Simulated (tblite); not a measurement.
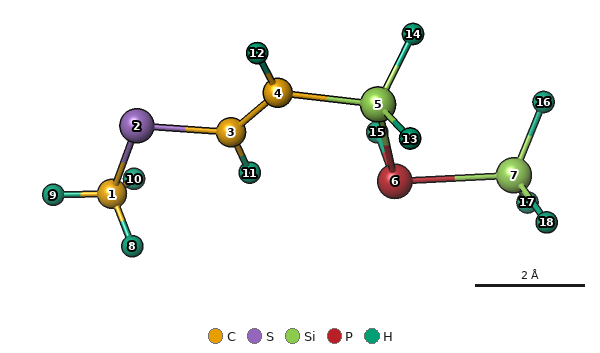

*The structure as given in the input (ball-and-stick view, seen at a tilt; atoms are numbered from 1 in the order of the input).*

Bond lengths as drawn: C–C 1.33 Å, C–H 1.08 to 1.09 Å, C–S 1.75 to 1.82 Å, C–Si 1.87 Å, H–P 1.38 Å, H–Si 1.46 to 1.47 Å and P–Si 2.23 to 2.24 Å.

## Run report: C$_{3}$H$_{11}$PSSi$_{2}$, frequency calculation

The run: frequency calculation of C$_{3}$H$_{11}$PSSi$_{2}$. Method and program: GFN2-xTB harmonic vibrations, gas phase (tblite 0.8.0).

It belongs to a series of runs on one base structure; here: constitutional isomer.

**Input file**
```
{"job": {"kind": "ir", "xc": "GFN2-xTB", "basis": "xTB"}, "charge": 0, "multiplicity": 1}
C      3.789901    -0.398557    -0.552112
S      3.286539    -0.074013     1.165919
C      1.566321     0.119450     0.934679
C      0.683259     0.366830     1.898431
Si    -1.145534     0.572185     1.545220
P     -1.423195     0.047823    -0.615871
Si    -3.639198    -0.022376    -0.810576
H      3.539082     0.458220    -1.170842
H      4.864685    -0.549054    -0.543545
H      3.291348    -1.294133    -0.911845
H      1.253395     0.018027    -0.096544
H      1.031143     0.464413     2.917257
H     -1.587233     1.963021     1.701182
H     -1.936264    -0.282187     2.443340
H     -1.259317    -1.310547    -0.441205
H     -4.314476    -0.638918     0.335113
H     -3.927855    -0.796365    -2.017530
H     -4.081360     1.362498    -0.956725
```

The first line tells a small driver script what to run in tblite; the rest is the geometry in Å.

Run on 1 CPU thread, shared host.

Run as:
```bash
OMP_NUM_THREADS=1 python <driver script> task.json out
```

**Output**
```
mode    cm-1     km/mol
  1      28.8      0.23
  2      42.1      6.20
  3      52.1      0.82
  4      75.9      0.47
  5     104.7      0.45
  6     116.1      0.39
  7     120.9      0.02
  8     162.1      1.89
  9     171.5      0.92
 10     310.8      0.39
 11     328.9     10.28
 12     422.3     49.58
 13     448.4      7.52
 14     471.3     28.15
 15     508.8     35.76
 16     524.5     90.98
 17     545.6     16.49
 18     637.7    318.76
 19     673.9    108.88
 20     678.0     50.56
 21     727.7     16.51
 22     742.9    237.67
 23     758.0    284.66
 24     770.3     50.81
 25     780.4    454.46
 26     787.5    202.90
 27     791.3    126.01
 28     826.6     37.68
 29     942.7      0.17
 30     958.3      4.55
 31     975.4     15.50
 32    1165.5     14.67
 33    1267.7     15.73
 34    1317.8      0.23
 35    1446.2     10.66
 36    1451.0      7.40
 37    1595.3    327.41
 38    2177.8    202.89
 39    2208.3    168.30
 40    2227.8    279.99
 41    2260.1    160.91
 42    2275.5    216.28
 43    2339.1    249.53
 44    3026.0     14.96
 45    3028.2      3.01
 46    3034.8      7.11
 47    3060.1     14.52
 48    3061.9     18.89
```

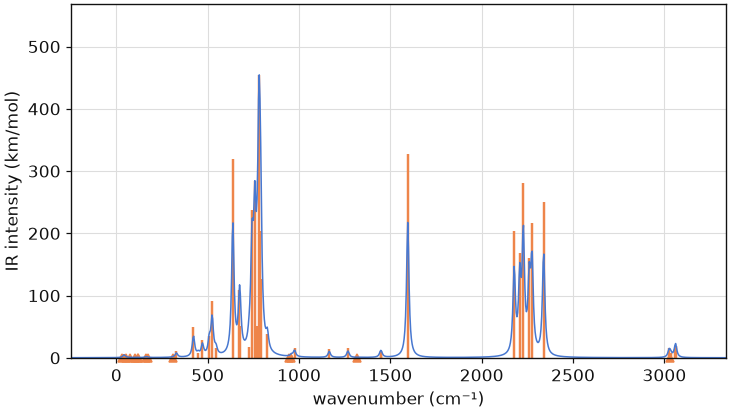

*Harmonic infrared spectrum, unscaled: sticks (degenerate modes added up, dark ones marked on the axis) with a Lorentzian envelope of 16 cm⁻¹ full width, scaled to the tallest stick.*

48 modes from 29 to 3062 cm⁻¹, none imaginary. The strongest line is at 780 cm⁻¹ (454 km/mol).

**Results in brief**

```json
{"quantity": "outcome", "value": "converged"}
{"quantity": "total energy", "value": "−577.4457 eV"}
{"quantity": "zero-point energy", "value": "74.9500 kcal/mol"}
{"quantity": "wall time", "value": "1.5 s"}
{"quantity": "peak memory", "value": "0.18 GiB"}
```

Hardware used: one thread of Arm Neoverse N1. The machine was shared with other jobs.
